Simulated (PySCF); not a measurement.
# KNa (Sodium Potassium) at BHLYP/def2-TZVPPD

What is the vertical electron affinity of KNa (Sodium Potassium) at BHLYP/def2-TZVPPD? Input form: a Python script.

The calculation is run with PySCF 2.14.0.

3 further runs of the same task are left out: 3 set aside as unsound or not needed. Runs told in other sessions of the task aren't counted.

## Step 1: The structure to begin with

KNa has 2 atoms, charge 0, and is taken as a singlet. As SMILES, `[Na][K]`. The shape comes from GFN2-xTB, which is rough for such elements, and wasn't checked as a minimum.

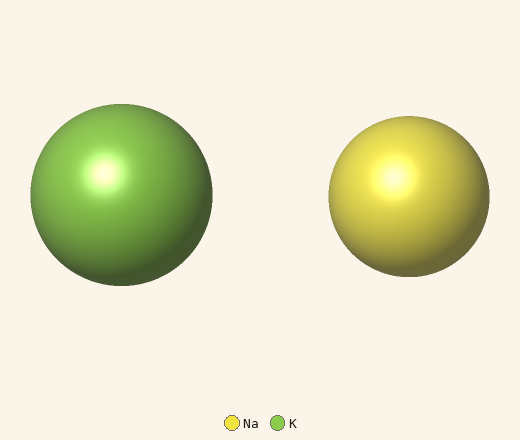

Viewed from a chosen angle; sodium yellow, potassium green.

## Step 2: The energy at BHLYP/def2-TZVPPD

Input file mol.xyz:

```xyz
2

Na     0.000000     0.000000     0.000000
K      0.000000     0.000000     3.047590
```

Input file job.py:

```python
# Sodium Potassium
from pyscf import gto, dft

molecule = gto.Mole()
molecule.atom = 'mol.xyz'
molecule.max_memory = 1860
molecule.basis = 'def2-tzvppd'
molecule.charge = 0
molecule.verbose = 3
molecule.build()

myscf = dft.RKS(molecule)
myscf.xc = 'bhandhlyp'
myscf.grids.level = 5
myscf.conv_tol = 1e-10
myscf.kernel()
if not myscf.converged:
    myscf = myscf.newton().run(myscf.mo_coeff, myscf.mo_occ)

e_tot = myscf.e_tot
print(f'total energy: {e_tot:.8f} hartree')
```

Command:

```sh
OMP_NUM_THREADS=1 python job.py
```

What it wrote:

```text
converged SCF energy = -762.204666023679
total energy: -762.20466602 hartree
```

It took 4.5 s on 1 thread of Arm Neoverse V1, shared host; peak memory 0.33 GiB.

## Step 3: The doublet anion

Input file input.py:

```python
from pyscf import gto, dft

system = gto.M(
    atom='''
Na     0.000000     0.000000     0.000000
K      0.000000     0.000000     5.759110
''',
    unit='bohr',
    basis='def2-tzvppd',
    spin=1,
    charge=-1,
    max_memory=1860,
    verbose=3,
)

mf = dft.UKS(system)
mf.xc = 'bhandhlyp'
mf.conv_tol = 1e-10
mf.grids.level = 5
mf.kernel()
if not mf.converged:
    mf = mf.newton().run(mf.mo_coeff, mf.mo_occ)

energy = mf.e_tot
print(f'total energy: {energy:.8f} hartree')
```

Command:

```sh
OMP_NUM_THREADS=1 python input.py
```

What it wrote:

```text
WARN: HOMO -0.0480297471582656 >= LUMO -0.0480297471582665

converged SCF energy = -762.213032548622  <S^2> = 0.7785975  2S+1 = 2.0283959
total energy: -762.21303255 hartree
```

Wall time 11 s (1 thread of Arm Neoverse V1, shared host); peak memory 0.34 GiB.

## Step 4: Results

At BHLYP/def2-TZVPPD:

| quantity | value |
| --- | --- |
| singlet KNa: total energy | -762.20467 Eh |
| singlet KNa: dipole moment | 2.71 D |
| singlet KNa: HOMO energy | -3.71 eV |
| singlet KNa: LUMO energy | -0.80 eV |
| singlet KNa: HOMO–LUMO gap | 2.91 eV |
| doublet anion: total energy | -762.21303 Eh |
| doublet anion: HOMO energy (highest over α and β) | 0.34 eV |
| doublet anion: LUMO energy (lowest over α and β) | 1.90 eV |
| doublet anion: ⟨S²⟩ | 0.779 |
| vertical electron affinity (to the doublet anion) | 0.228 eV |

**Reading.** At fixed nuclei the extra electron is bound by 0.23 eV (5.3 kcal/mol). The HOMO (doublet anion) lies at positive energy, 0.34 eV, from the functional's self-interaction, a short basis or an electron that isn't bound; only total energies against the neutral tell.
